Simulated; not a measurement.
Run report: Mo4S9, single-point calculation (part 1 of 2)

The run: single-point calculation of Mo4S9 (slab, 13 atoms in the cell). Method and program: DFT, LDA, dispersion d3bj, plane waves, PAW, PAW set soft_1, spin-polarised.

Figures and captions count atoms from 1; the log counts them from 0 in places.

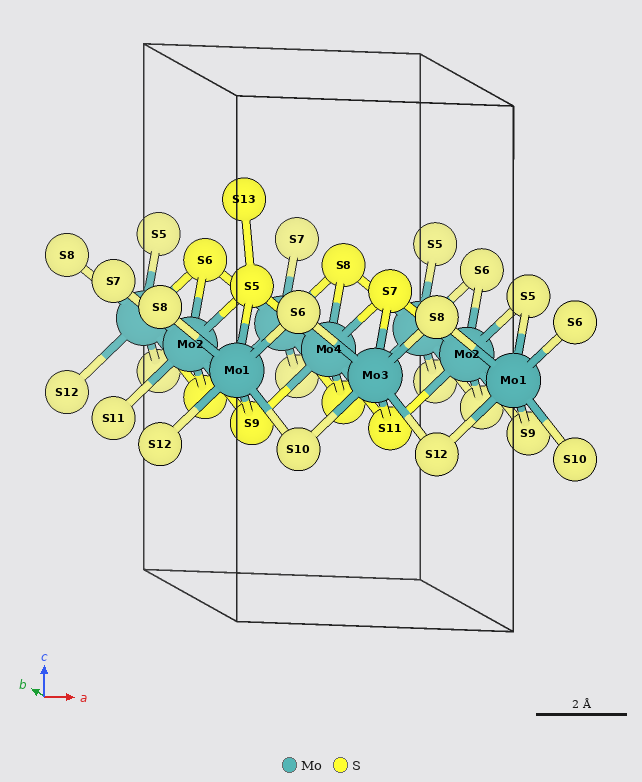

*The input geometry (ball-and-stick view of the cell of the calculation, with the vacuum cut short, seen slightly off an axis; neighbours outside the cell are drawn fainter; atoms are numbered from 1 in the order of the input).*

Input:
```yaml
crystal:
  lattice:
    - [6.3080736968, 0.0, 0.0]
    - [-3.1540368484, 5.4629520704, 0.0]
    - [0.0, 0.0, 18.6349133952]
  atoms:
    - { symbol: Mo, position: [0.0, 0.0, 0.2987648281] }
    - { symbol: Mo, position: [0.0, 0.5, 0.2987648281] }
    - { symbol: Mo, position: [0.5, 0.0, 0.2987648281] }
    - { symbol: Mo, position: [0.5, 0.5, 0.2987648281] }
    - { symbol: S, position: [0.1666666667, 0.3333333333, 0.3828788062] }
    - { symbol: S, position: [0.1666666667, 0.8333333333, 0.3828788062] }
    - { symbol: S, position: [0.6666666667, 0.3333333333, 0.3828788062] }
    - { symbol: S, position: [0.6666666667, 0.8333333333, 0.3828788062] }
    - { symbol: S, position: [0.1666666667, 0.3333333333, 0.21465085] }
    - { symbol: S, position: [0.1666666667, 0.8333333333, 0.21465085] }
    - { symbol: S, position: [0.6666666667, 0.3333333333, 0.21465085] }
    - { symbol: S, position: [0.6666666667, 0.8333333333, 0.21465085] }
    - { symbol: S, position: [0.1666666667, 0.4166666667, 0.4838375425], spin: 2.0 }
kpoints:
  mp_grid: { grid: [6, 6, 1] }
hamiltonian:
  xc: lda
  pseudopotentials: { kind: paw, paw: { folder: soft_1 } }
  dispersion: d3bj
scf:
  occupations: { method: gaussian, width: 0.05 }
output:
  forces: true
  eigenvalues: true
magnetization:
  spin_polarized: true
efield:
  axis: 3
  dipole_correction: true
  ramp_width: 0.04
```

Launch command:
```bash
dft run input.yaml --threads 4 --pin off --max-ram 12288MiB --backend cpu --events-out ev --progress --plain --runs-dir out
```

Log:
```
Warning: [file] the record states the generating functional pbe (its physics header spells it `PBE`), which answers neither for hamiltonian.xc's functional nor for the lda family's — results may be inconsistent (PPs are generated against a specific XC)
Warning: [file] the record states the generating functional pbe (its physics header spells it `PBE`), which answers neither for hamiltonian.xc's functional nor for the lda family's — results may be inconsistent (PPs are generated against a specific XC)
Warning: the engine holds no damping parameters fitted to this dispersion correction and functional, so the run takes those fitted to pbe (hamiltonian.dispersion, under Limitations)
Engine: dft, aarch64-unknown-linux-gnu
Pseudopotentials: kind: paw
Pseudopotential: Mo, paw, valence charge 14, recommended cutoff 420 eV (normal), [file]
Pseudopotential: S, paw, valence charge 6, recommended cutoff 420 eV (normal), [file]
Functional definition: SPW92
  exchange = slater_x
  correlation = pw_c
Crystal: 13 atoms, lattice volume = 642.172 Å³
Basis set: ecut = 420 eV, 12543 PW (Γ)
Bands: 69, of which v1, the nominal top of the filled ones, is band 55 counted from 1 (54 counted from 0)
Symmetry: 1 space group operations
k-points: 20 of 36 (time reversal used)
Non-local potential: Mo, projectors of the file, l = 0: 3, l = 1: 2, l = 2: 2, l = 3: 1
Non-local potential: S, projectors of the file, l = 0: 2, l = 1: 2, l = 2: 1
PAW form: soft (Blöchl's): semilocal exchange-correlation on the pseudo side does not see the compensation charge
PAW frozen core: Mo, regenerated for the run's functional, and the local potential with it (the file was generated under x = pbe(κ = 0.804, μ = 0.2195149727645171), c = pbe(β = 0.06672455060314922))
PAW frozen core: S, regenerated for the run's functional, and the local potential with it (the file was generated under x = pbe(κ = 0.804, μ = 0.2195149727645171), c = pbe(β = 0.06672455060314922))
PAW one-centre angular grid: Mo, 590 points (default); XC on 64 Gauss nodes
PAW one-centre angular grid: S, 110 points (default); XC on 64 Gauss nodes
Initial density: superposition of atomic densities (neutral atoms: chi_scale 0, normalization atom)
Starting moments: Σ|m| = 2 μB on 1 of 13 sites
Initial wavefunctions: pseudopotential atomic-orbital guess
Functional: x = slater, c = lda
SCF iter   1: F=—  HF=-27217.083854 eV  |F-HF|=—  |Δ(HF+E_count)|=         —  Δρ=2.76e-2 (↑2.64e-2 ↓2.76e-2)  dr2=2.39e1  dr2_m=5.94e-1  M=0.000 μB ∫|m|=0.214 μB  β_m=0.30  ethr=3.10e-3  p=0.000 e·Å  D=1.22e-6 V/Å  ΔV_dip=-0.00 eV  dr2_dipole=5.59e-3  V_vac-E_F(+/−)=5.61/5.61 eV  ⟨swp⟩=11.7  Hψ=16780  notcnv=0
Mixer restart at iter 1: flushing history
efield: sawtooth ramp at fractional position 0.8292 (placed from the atoms, in the widest stretch of the axis that holds none; the zero of the levels goes with the place), width 0.0400; the density the first Hamiltonian is built on has a dipole p = 0.000 e·Å; the dipole correction subtracts the counter field D = 1.22e-6 V/Å, which shifts the + side's vacuum level by -0.00 eV against the − side's; the planar-averaged density in the ramp window peaks in size at 1.5e-6 e/Å³
preconditioner: auto → Resta (q_TF=auto, 2.033 Å⁻¹)  ε∞=3.2  [insulator: Δε(μ)=1.145 eV  Ē_g=8.659 eV  σ=0.050 eV  W_gap=1.00  n_scr=84 (ndim 8)  ℏωp=12.9 eV  f_vac=0.598  D(μ)=0.00/eV (n_scr^D=0)  ε∞_Penn≈3.2  vacuum switching on, ρ_ref=5.4e-3 e/Å³]
spin=Collinear: Resta preconditioning applied to the charge; magnetization (m = ρ↑ − ρ↓) channel mixes plain (no charge-response kernel on spin).
SCF iter   2: F=—  HF=-27212.553153 eV  |F-HF|=—  |Δ(HF+E_count)|=    4.53e0  Δρ=1.22e-2 (↑1.20e-2 ↓1.22e-2)  dr2=3.14e0  dr2_m=2.98e-1  M=0.000 μB ∫|m|=0.198 μB  β_m=0.30  ethr=3.10e-3  p=-0.017 e·Å  D=-4.65e-3 V/Å  ΔV_dip=0.09 eV  dr2_dipole=3.11e-3  V_vac-E_F(+/−)=6.19/6.10 eV  ⟨swp⟩=3.5  Hψ=5845  notcnv=0  defer=274  κ⁻¹=1.0e0(r=1)
SCF iter   3: F=—  HF=-27211.919648 eV  |F-HF|=—  |Δ(HF+E_count)|=   6.34e-1  Δρ=8.96e-3 (↑8.36e-3 ↓8.96e-3)  dr2=1.21e0  dr2_m=1.62e-1  M=0.000 μB ∫|m|=0.137 μB  β_m=0.30  ethr=2.85e-3  p=0.003 e·Å  D=7.44e-4 V/Å  ΔV_dip=-0.01 eV  dr2_dipole=7.61e-3  V_vac-E_F(+/−)=5.93/5.94 eV  ⟨swp⟩=2.0  Hψ=3316  notcnv=0  defer=274  κ⁻¹=2.7e-2(r=2)
SCF iter   4: F=—  HF=-27211.587494 eV  |F-HF|=—  |Δ(HF+E_count)|=   3.32e-1  Δρ=3.30e-3 (↑2.88e-3 ↓3.30e-3)  dr2=1.11e-1  dr2_m=2.13e-2  M=0.000 μB ∫|m|=0.059 μB  β_m=0.30  ethr=1.10e-3  p=-0.048 e·Å  D=-1.34e-2 V/Å  ΔV_dip=0.25 eV  dr2_dipole=1.96e-5  V_vac-E_F(+/−)=5.77/5.52 eV  ⟨swp⟩=3.2  Hψ=5285  notcnv=0  defer=278
density mixer auto → msr1: gapped (density of states about μ 0.24 of a free-electron gas's, 84 screened modes)
SCF iter   5: F=—  HF=-27211.571627 eV  |F-HF|=—  |Δ(HF+E_count)|=   1.59e-2  Δρ=1.92e-3 (↑1.65e-3 ↓1.92e-3)  dr2=4.15e-2  dr2_m=6.60e-3  M=0.000 μB ∫|m|=0.038 μB  β_m=0.49  ethr=1.01e-4  p=-0.054 e·Å  D=-1.52e-2 V/Å  ΔV_dip=0.28 eV  dr2_dipole=2.97e-3  V_vac-E_F(+/−)=5.77/5.48 eV  ⟨swp⟩=2.1  Hψ=4075  notcnv=0  defer=277
SCF iter   6: F=—  HF=-27211.562200 eV  |F-HF|=—  |Δ(HF+E_count)|=   9.43e-3  Δρ=4.22e-4 (↑4.22e-4 ↓3.08e-4)  dr2=6.81e-3  dr2_m=1.02e-4  M=0.000 μB ∫|m|=0.009 μB  β_m=0.49  ethr=3.77e-5  p=-0.092 e·Å  D=-2.58e-2 V/Å  ΔV_dip=0.48 eV  dr2_dipole=3.35e-6  V_vac-E_F(+/−)=5.85/5.37 eV  ⟨swp⟩=2.5  Hψ=4589  notcnv=0  defer=277
SCF iter   7: F=—  HF=-27211.562780 eV  |F-HF|=—  |Δ(HF+E_count)|=   5.81e-4  Δρ=2.76e-4 (↑2.76e-4 ↓2.60e-4)  dr2=4.16e-3  dr2_m=2.89e-5  M=0.000 μB ∫|m|=0.005 μB  β_m=0.45  ethr=6.19e-6  p=-0.095 e·Å  D=-2.68e-2 V/Å  ΔV_dip=0.50 eV  dr2_dipole=8.90e-5  V_vac-E_F(+/−)=5.83/5.33 eV  ⟨swp⟩=2.2  Hψ=4128  notcnv=0  defer=277
SCF iter   8: F=—  HF=-27211.562816 eV  |F-HF|=—  |Δ(HF+E_count)|=   3.55e-5  Δρ=1.17e-4 (↑1.17e-4 ↓9.36e-5)  dr2=4.11e-4  dr2_m=8.21e-6  M=0.000 μB ∫|m|=0.004 μB  β_m=0.62  ethr=3.78e-6  p=-0.095 e·Å  D=-2.67e-2 V/Å  ΔV_dip=0.50 eV  dr2_dipole=6.53e-6  V_vac-E_F(+/−)=5.82/5.33 eV  ⟨swp⟩=1.8  Hψ=3121  notcnv=0  defer=277
SCF iter   9: F=—  HF=-27211.563028 eV  |F-HF|=—  |Δ(HF+E_count)|=   2.13e-4  Δρ=3.29e-5 (↑3.29e-5 ↓3.06e-5)  dr2=4.46e-5  dr2_m=3.66e-7  M=0.000 μB ∫|m|=0.001 μB  β_m=0.81  ethr=3.74e-7  p=-0.095 e·Å  D=-2.68e-2 V/Å  ΔV_dip=0.50 eV  dr2_dipole=4.74e-7  V_vac-E_F(+/−)=5.81/5.31 eV  ⟨swp⟩=2.3  Hψ=4202  notcnv=0  defer=277
SCF iter  10: F=—  HF=-27211.563051 eV  |F-HF|=—  |Δ(HF+E_count)|=   2.31e-5  Δρ=4.61e-5 (↑4.61e-5 ↓4.59e-5)  dr2=1.48e-4  dr2_m=3.68e-8  M=0.000 μB ∫|m|=0.000 μB  β_m=0.56  ethr=4.05e-8  p=-0.096 e·Å  D=-2.71e-2 V/Å  ΔV_dip=0.51 eV  dr2_dipole=8.37e-9  V_vac-E_F(+/−)=5.80/5.30 eV  ⟨swp⟩=2.5  Hψ=4944  notcnv=0  defer=277  recentre
SCF iter  11: F=—  HF=-27211.563037 eV  |F-HF|=—  |Δ(HF+E_count)|=   1.49e-5  Δρ=1.21e-5 (↑1.21e-5 ↓1.13e-5)  dr2=6.96e-6  dr2_m=8.25e-8  M=0.000 μB ∫|m|=0.000 μB  β_m=0.55  ethr=4.05e-8  p=-0.096 e·Å  D=-2.71e-2 V/Å  ΔV_dip=0.51 eV  dr2_dipole=8.35e-8  V_vac-E_F(+/−)=5.80/5.30 eV  ⟨swp⟩=2.0  Hψ=3943  notcnv=0  defer=277
SCF iter  12: F=—  HF=-27211.563037 eV  |F-HF|=—  |Δ(HF+E_count)|=   6.06e-8  Δρ=4.79e-6 (↑4.79e-6 ↓4.76e-6)  dr2=1.75e-6  dr2_m=1.51e-8  M=0.000 μB ∫|m|=0.000 μB  β_m=0.55  ethr=6.33e-9  p=-0.097 e·Å  D=-2.72e-2 V/Å  ΔV_dip=0.51 eV  dr2_dipole=5.21e-9  V_vac-E_F(+/−)=5.80/5.30 eV  ⟨swp⟩=2.3  Hψ=4128  notcnv=0  defer=277
SCF iter  13: F=—  HF=-27211.563037 eV  |F-HF|=—  |Δ(HF+E_count)|=   1.31e-8  Δρ=2.54e-6 (↑2.54e-6 ↓2.04e-6)  dr2=5.48e-7  dr2_m=3.29e-9  M=0.000 μB ∫|m|=0.000 μB  β_m=0.52  ethr=1.59e-9  p=-0.097 e·Å  D=-2.72e-2 V/Å  ΔV_dip=0.51 eV  dr2_dipole=1.99e-7  V_vac-E_F(+/−)=5.80/5.30 eV  ⟨swp⟩=2.0  Hψ=3790  notcnv=0  defer=277
SCF iter  14: F=—  HF=-27211.563037 eV  |F-HF|=—  |Δ(HF+E_count)|=   6.85e-8  Δρ=1.17e-6 (↑1.17e-6 ↓9.92e-7)  dr2=9.15e-8  dr2_m=7.98e-10  M=0.000 μB ∫|m|=0.000 μB  β_m=0.53  ethr=4.98e-10  p=-0.097 e·Å  D=-2.73e-2 V/Å  ΔV_dip=0.51 eV  dr2_dipole=7.23e-10  V_vac-E_F(+/−)=5.80/5.30 eV  ⟨swp⟩=2.0  Hψ=3635  notcnv=0  defer=277
iter 15 did not close the SCF: its close was put off for the exchange–correlation potential of the local minority spin (scf_convergence_deferred on its scf_iter line)
SCF iter  15: F=-27211.563037 eV  HF=-27211.563037 eV  |F-HF|=3.27e-10  |Δ(HF+E_count)|=   1.21e-9  Δρ=5.32e-7 (↑4.49e-7 ↓5.32e-7)  dr2=6.86e-9  dr2_m=8.68e-11  M=0.000 μB ∫|m|=0.000 μB  β_m=0.65  ethr=8.32e-11  p=-0.097 e·Å  D=-2.73e-2 V/Å  ΔV_dip=0.51 eV  dr2_dipole=4.58e-10  V_vac-E_F(+/−)=5.80/5.30 eV  ⟨swp⟩=13.6  Hψ=14038  notcnv=0
iter 16 met the thresholds in force, and the SCF goes on: an eigenvalue changes by 2.97 meV, over its tolerance of 1.00 meV (output.eigenvalues, Limitations)
SCF iter  16: F=-27211.563037 eV  HF=-27211.563037 eV  |F-HF|=1.05e-8  |Δ(HF+E_count)|=   2.68e-9  Δρ=4.26e-7 (↑4.26e-7 ↓4.18e-7)  dr2=1.20e-8  dr2_m=1.59e-11  M=0.000 μB ∫|m|=0.000 μB  β_m=0.65  ethr=6.24e-12  p=-0.097 e·Å  D=-2.73e-2 V/Å  ΔV_dip=0.51 eV  dr2_dipole=8.66e-11  V_vac-E_F(+/−)=5.80/5.29 eV  ⟨swp⟩=1.7  Hψ=7173  notcnv=0
iter 17 met the thresholds in force, and the SCF goes on: an eigenvalue changes by 3.60 meV, over its tolerance of 1.00 meV (output.eigenvalues, Limitations)
SCF iter  17: F=-27211.563037 eV  HF=-27211.563037 eV  |F-HF|=1.04e-8  |Δ(HF+E_count)|=  1.67e-10  Δρ=4.05e-7 (↑3.91e-7 ↓4.05e-7)  dr2=1.12e-8  dr2_m=2.56e-12  M=0.000 μB ∫|m|=0.000 μB  β_m=0.50  ethr=6.24e-12  p=-0.097 e·Å  D=-2.73e-2 V/Å  ΔV_dip=0.51 eV  dr2_dipole=1.43e-10  V_vac-E_F(+/−)=5.80/5.29 eV  ⟨swp⟩=1.6  Hψ=6913  notcnv=0
iter 18 met the thresholds in force, and the SCF goes on: an eigenvalue changes by 2.15 meV, over its tolerance of 1.00 meV (output.eigenvalues, Limitations)
SCF iter  18: F=-27211.563037 eV  HF=-27211.563037 eV  |F-HF|=3.09e-9  |Δ(HF+E_count)|=  7.39e-10  Δρ=2.12e-7 (↑2.03e-7 ↓2.12e-7)  dr2=3.26e-9  dr2_m=7.50e-13  M=0.000 μB ∫|m|=0.000 μB  β_m=0.48  ethr=6.24e-12  p=-0.097 e·Å  D=-2.73e-2 V/Å  ΔV_dip=0.51 eV  dr2_dipole=1.31e-10  V_vac-E_F(+/−)=5.80/5.29 eV  ⟨swp⟩=1.3  Hψ=5726  notcnv=0
SCF iter  19: F=-27211.563037 eV  HF=-27211.563037 eV  |F-HF|=3.02e-10  |Δ(HF+E_count)|=  2.40e-10  Δρ=7.00e-8 (↑6.24e-8 ↓7.00e-8)  dr2=3.17e-10  dr2_m=3.29e-13  M=0.000 μB ∫|m|=0.000 μB  ethr=2.97e-12  p=-0.097 e·Å  D=-2.73e-2 V/Å  ΔV_dip=0.51 eV  dr2_dipole=1.20e-11  V_vac-E_F(+/−)=5.80/5.29 eV  ⟨swp⟩=1.7  Hψ=5840  notcnv=0
SCF 1 converged in 19 iterations: F = -27211.563037 eV  dr2 = 3.17e-10
  greatest PAW one-centre occupation: 0.998 electrons in one spin orbital (limit 2), on the Mo atom at site 2 (counted from 0), in its partial waves of l = 0
```

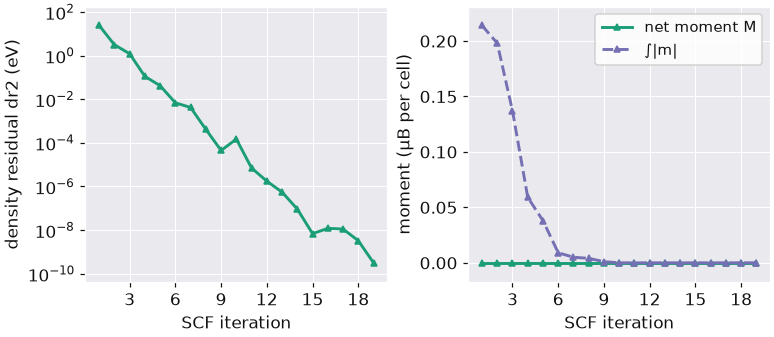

*Convergence of the self-consistent field: density residual dr2 and magnetic moment against the SCF iteration.*

The residual comes down, with one marked jump up, by a factor of about 3, at step 10. The net moment stays at 0.0 μB per cell, and ∫|m| falls to zero.

The run behind this (13 atoms in its input) took 2.9 min on 4 threads of Arm Neoverse N1, with a peak memory of 2 GiB. The host was shared with other jobs. The program was a development build.
